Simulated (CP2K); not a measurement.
# Near-edge X-ray absorption of 2-formylthiophene by TDDFT, part 2 of 3

Wanted: line positions and strengths at the C K edge of 2-formylthiophene.

CP2K 2026.2; core excitations of 2-formylthiophene by linear-response TDDFT with core-valence separation.

So far. Step 2 (Geometry): The optimisation converged. Bond lengths (Å): O1–C2 1.231, C2–C3 1.455, C3–C4 1.390, C3–S7 1.733, C4–C5 1.413, C5–C6 1.383, C6–S7 1.712, C–H 1.087 to 1.118.

### 4. GW2X correction, C K edge

Level of this step: core excitations by linear-response TDDFT with core-valence separation, all-electron GAPW, PBEh(45%), GW2X correction of the core level (CP2K).

Changed: GW2X switched on. The orbitals of the earlier run with this functional and basis are copied in, so most of the SCF is skipped.

The input, run.inp:

```
&GLOBAL
  PROJECT mol
  RUN_TYPE ENERGY
  PRINT_LEVEL LOW
  PREFERRED_DIAG_LIBRARY SCALAPACK
&END GLOBAL
&FORCE_EVAL
  &DFT
    BASIS_SET_FILE_NAME EMSL_BASIS_SETS
    POTENTIAL_FILE_NAME POTENTIAL
    AUTO_BASIS RI_XAS MEDIUM
    CHARGE 0
    &MGRID
      CUTOFF 300
      REL_CUTOFF 50
      NGRIDS 5
    &END MGRID
    &QS
      METHOD GAPW
    &END QS
    &POISSON
      PERIODIC NONE
      PSOLVER WAVELET
    &END POISSON
    &SCF
      SCF_GUESS RESTART
      EPS_SCF 1.0E-07
      MAX_SCF 60
    &END SCF
    &XC
      &XC_FUNCTIONAL
        &HYB_GGA_XC_PBEH
          _BETA 0.45
        &END HYB_GGA_XC_PBEH
      &END XC_FUNCTIONAL
      &HF
        FRACTION 0.45
        &MEMORY
          MAX_MEMORY 4800
        &END MEMORY
      &END HF
    &END XC
    &XAS_TDP
      &DONOR_STATES
        DEFINE_EXCITED BY_INDEX
        ATOM_LIST 2 3 4 5 6
        STATE_TYPES 1s 1s 1s 1s 1s
        N_SEARCH 11
        LOCALIZE
      &END DONOR_STATES
      TAMM_DANCOFF T
      N_EXCITED 30
      GRID C 150 200
      &KERNEL
        RI_REGION 3
        &XC_FUNCTIONAL
          &HYB_GGA_XC_PBEH
            _BETA 0.45
          &END HYB_GGA_XC_PBEH
        &END XC_FUNCTIONAL
        &EXACT_EXCHANGE
          FRACTION 0.45
        &END EXACT_EXCHANGE
      &END KERNEL
      &GW2X
      &END GW2X
    &END XAS_TDP
    &LOCALIZE
    &END LOCALIZE
  &END DFT
  &SUBSYS
    &CELL
      ABC 14 14 14
      PERIODIC NONE
    &END CELL
    &TOPOLOGY
      &CENTER_COORDINATES
      &END CENTER_COORDINATES
    &END TOPOLOGY
    &COORD
      O     2.868112    1.047159    0.556888
      C     2.150984    0.165534    0.083989
      C     0.696489    0.170204    0.098831
      C    -0.152006   -0.792734   -0.434070
      C    -1.518285   -0.476189   -0.257932
      C    -1.687797    0.725269    0.406032
      S    -0.201052    1.467576    0.816464
      H     2.595412   -0.732291   -0.411750
      H     0.217948   -1.688250   -0.930778
      H    -2.345491   -1.093448   -0.600798
      H    -2.624315    1.207172    0.673124
    &END COORD
    &KIND O
      BASIS_SET aug-cc-pVDZ
      POTENTIAL ALL
    &END KIND
    &KIND C
      BASIS_SET aug-cc-pVDZ
      POTENTIAL ALL
    &END KIND
    &KIND S
      BASIS_SET aug-cc-pVDZ
      POTENTIAL ALL
    &END KIND
    &KIND H
      BASIS_SET aug-cc-pVDZ
      POTENTIAL ALL
    &END KIND
  &END SUBSYS
&END FORCE_EVAL
```

Launch:

```sh
OMP_NUM_THREADS=2 cp2k.psmp -i run.inp -o run.out
```

Numbers of over 12 decimals in the logs are rounded to 6 here.

The program printed:

```text
 [... SCF ...]
 Total energy:                                              -665.967038
 [...]
  # Start of calculations for donor state of type 1s for atom   4 of kind C
    The following localized MO(s) have been associated with the donor state(s)
    based on the overlap with the components of a minimal STO basis:
                                             Spin   MO index     overlap(sum)
                                                1          6          0.97503
    The next best overlap for spin 1 is 0.00000 for MO with index    1
    Mulliken population analysis retricted to the associated MO(s) yields:
                                                  Spin  MO index     charge
                                                     1         6      0.973
    - GW2X correction for donor MO with spin  1 and MO index    6:
                             iteration                convergence (eV)
                                     1                       11.093007
                                     2                        2.351791
                                     3                        0.038843
                                     4                        0.000009
      Final GW2X shift for this donor MO (eV):   5.621325
    Calculations done:
    First singlet XAS excitation energy (eV):                286.641314
    Ionization potentials for XPS (GW2X):                    292.620838
  # Start of calculations for donor state of type 1s for atom   5 of kind C
    The following localized MO(s) have been associated with the donor state(s)
    based on the overlap with the components of a minimal STO basis:
                                             Spin   MO index     overlap(sum)
                                                1          7          0.98027
    The next best overlap for spin 1 is 0.00000 for MO with index    1
    Mulliken population analysis retricted to the associated MO(s) yields:
                                                  Spin  MO index     charge
                                                     1         7      0.979
    - GW2X correction for donor MO with spin  1 and MO index    7:
                             iteration                convergence (eV)
[...]
Final GW2X shift for this donor MO (eV):   5.656263
    Calculations done:
    First singlet XAS excitation energy (eV):                287.443513
    Ionization potentials for XPS (GW2X):                    292.384457
  # Computing the RI 3-center Exchange integrals for batch    2(/   3) of 1 atoms of kind: C
  # Start of calculations for donor state of type 1s for atom   6 of kind C
    The following localized MO(s) have been associated with the donor state(s)
    based on the overlap with the components of a minimal STO basis:
                                             Spin   MO index     overlap(sum)
[...]
The next best overlap for spin 1 is 0.00000 for MO with index    1
    Mulliken population analysis retricted to the associated MO(s) yields:
                                                  Spin  MO index     charge
[...]
- GW2X correction for donor MO with spin  1 and MO index    4:
                             iteration                convergence (eV)
[...]
Final GW2X shift for this donor MO (eV):   5.113073
    Calculations done:
    First singlet XAS excitation energy (eV):                286.540045
    Ionization potentials for XPS (GW2X):                    292.635965
  # Computing the RI 3-center Exchange integrals for batch    3(/   3) of 2 atoms of kind: C
  # Start of calculations for donor state of type 1s for atom   2 of kind C
    The following localized MO(s) have been associated with the donor state(s)
    based on the overlap with the components of a minimal STO basis:
                                             Spin   MO index     overlap(sum)
[...]
The next best overlap for spin 1 is 0.00000 for MO with index    1
    Mulliken population analysis retricted to the associated MO(s) yields:
                                                  Spin  MO index     charge
[...]
- GW2X correction for donor MO with spin  1 and MO index    3:
                             iteration                convergence (eV)
[...]
Final GW2X shift for this donor MO (eV):   6.485189
    Calculations done:
    First singlet XAS excitation energy (eV):                288.140193
    Ionization potentials for XPS (GW2X):                    295.233566
  # Start of calculations for donor state of type 1s for atom   3 of kind C
    The following localized MO(s) have been associated with the donor state(s)
    based on the overlap with the components of a minimal STO basis:
                                             Spin   MO index     overlap(sum)
                                                1          5          0.98251
    The next best overlap for spin 1 is 0.00000 for MO with index    1
    Mulliken population analysis retricted to the associated MO(s) yields:
                                                  Spin  MO index     charge
                                                     1         5      0.981
    - GW2X correction for donor MO with spin  1 and MO index    5:
                             iteration                convergence (eV)
[...]
3                        0.044785
                                     4                        0.000012
      Final GW2X shift for this donor MO (eV):   4.975483
    Calculations done:
    First singlet XAS excitation energy (eV):                286.602685
    Ionization potentials for XPS (GW2X):                    292.272452
  !===========================================================================!
  !     End of TDDFPT driven X-rays absorption spectroscopy calculations      !
  !===========================================================================!
 ENERGY| Total FORCE_EVAL ( QS ) energy [hartree]           -664.052719
```

Elapsed: 54 s, on 2 threads of Arm Neoverse V1, shared host; peak memory 2.5 GiB.

The closing ENERGY line (-664.053 Ha) differs from the SCF total energy (-665.967 Ha); it is printed after the GW2X step and isn't used here.

Against PBEh(45%) in aug-cc-pVDZ, the leading lines move by +6.49 eV (C2, to 288.14), +4.97 eV (C3, to 286.60), +5.62 eV (C4, to 286.64), +5.65 eV (C5, to 287.44) and +5.11 eV (C6, to 286.54).

```csv
atom,GW2X shift (eV),core ionisation energy (eV),leading line (eV),term value (eV)
C2,6.49,295.23,288.14,7.09
C3,4.98,292.27,286.60,5.67
C4,5.62,292.62,286.64,5.98
C5,5.66,292.38,287.44,4.94
C6,5.11,292.64,286.54,6.10
```

### 5. Another basis, C K edge

Changed: basis from aug-cc-pVDZ to 6-311G**.

The input, run.inp:

```
&GLOBAL
  PROJECT mol
  RUN_TYPE ENERGY
  PRINT_LEVEL LOW
  PREFERRED_DIAG_LIBRARY SCALAPACK
&END GLOBAL
&FORCE_EVAL
  &DFT
    BASIS_SET_FILE_NAME EMSL_BASIS_SETS
    POTENTIAL_FILE_NAME POTENTIAL
    AUTO_BASIS RI_XAS MEDIUM
    CHARGE 0
    &MGRID
      CUTOFF 300
      REL_CUTOFF 50
      NGRIDS 5
    &END MGRID
    &QS
      METHOD GAPW
    &END QS
    &POISSON
      PERIODIC NONE
      PSOLVER WAVELET
    &END POISSON
    &SCF
      SCF_GUESS ATOMIC
      EPS_SCF 1.0E-07
      MAX_SCF 60
    &END SCF
    &XC
      &XC_FUNCTIONAL
        &HYB_GGA_XC_PBEH
          _BETA 0.45
        &END HYB_GGA_XC_PBEH
      &END XC_FUNCTIONAL
      &HF
        FRACTION 0.45
        &MEMORY
          MAX_MEMORY 4800
        &END MEMORY
      &END HF
    &END XC
    &XAS_TDP
      &DONOR_STATES
        DEFINE_EXCITED BY_INDEX
        ATOM_LIST 2 3 4 5 6
        STATE_TYPES 1s 1s 1s 1s 1s
        N_SEARCH 11
        LOCALIZE
      &END DONOR_STATES
      TAMM_DANCOFF T
      N_EXCITED 30
      GRID C 150 200
      &KERNEL
        RI_REGION 3
        &XC_FUNCTIONAL
          &HYB_GGA_XC_PBEH
            _BETA 0.45
          &END HYB_GGA_XC_PBEH
        &END XC_FUNCTIONAL
        &EXACT_EXCHANGE
          FRACTION 0.45
        &END EXACT_EXCHANGE
      &END KERNEL
    &END XAS_TDP
    &LOCALIZE
    &END LOCALIZE
  &END DFT
  &SUBSYS
    &CELL
      ABC 14 14 14
      PERIODIC NONE
    &END CELL
    &TOPOLOGY
      &CENTER_COORDINATES
      &END CENTER_COORDINATES
    &END TOPOLOGY
    &COORD
      O     2.868112    1.047159    0.556888
      C     2.150984    0.165534    0.083989
      C     0.696489    0.170204    0.098831
      C    -0.152006   -0.792734   -0.434070
      C    -1.518285   -0.476189   -0.257932
      C    -1.687797    0.725269    0.406032
      S    -0.201052    1.467576    0.816464
      H     2.595412   -0.732291   -0.411750
      H     0.217948   -1.688250   -0.930778
      H    -2.345491   -1.093448   -0.600798
      H    -2.624315    1.207172    0.673124
    &END COORD
    &KIND O
      BASIS_SET 6-311G**
      POTENTIAL ALL
    &END KIND
    &KIND C
      BASIS_SET 6-311G**
      POTENTIAL ALL
    &END KIND
    &KIND S
      BASIS_SET 6-311G**
      POTENTIAL ALL
    &END KIND
    &KIND H
      BASIS_SET 6-311G**
      POTENTIAL ALL
    &END KIND
  &END SUBSYS
&END FORCE_EVAL
```

The program printed:

```text
 [... SCF ...]
 Total energy:                                              -665.992982
 [...]
  # Start of calculations for donor state of type 1s for atom   4 of kind C
    The following localized MO(s) have been associated with the donor state(s)
    based on the overlap with the components of a minimal STO basis:
                                             Spin   MO index     overlap(sum)
                                                1          6          0.99903
[...]
Mulliken population analysis retricted to the associated MO(s) yields:
                                                  Spin  MO index     charge
                                                     1         5      1.000
    Calculations done:
    First singlet XAS excitation energy (eV):                281.399093
  !===========================================================================!
  !     End of TDDFPT driven X-rays absorption spectroscopy calculations      !
  !===========================================================================!
 ENERGY| Total FORCE_EVAL ( QS ) energy [hartree]           -665.992982
```

Elapsed: 83 s, on 2 threads; peak memory 1.8 GiB.

Against PBEh(45%) in aug-cc-pVDZ, the leading lines move by -0.23 eV (C2, to 281.42), -0.23 eV (C3, to 281.40), -0.21 eV (C4, to 280.81), -0.25 eV (C5, to 281.54) and -0.26 eV (C6, to 281.17).

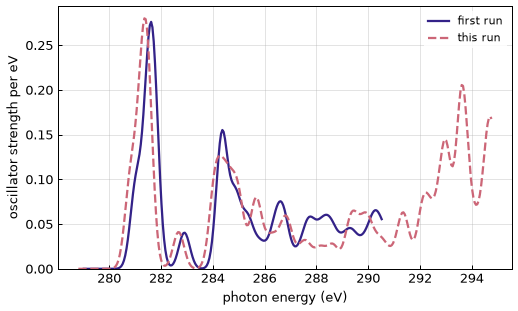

This run beside the first.

[end of part 2 of 3]

[Banner, clock and machine lines of the logs are left out without a mark of their own.]

[Logs are printed without paths, hosts, clocks, repeated set-up lines and the standing remarks that a program may print on its own settings, such as how far it seeks lower states.]

[Hosts, paths, dates, database ids (printed as entryN), source tags and the programs' standing remarks are cut or masked in the printed files.]
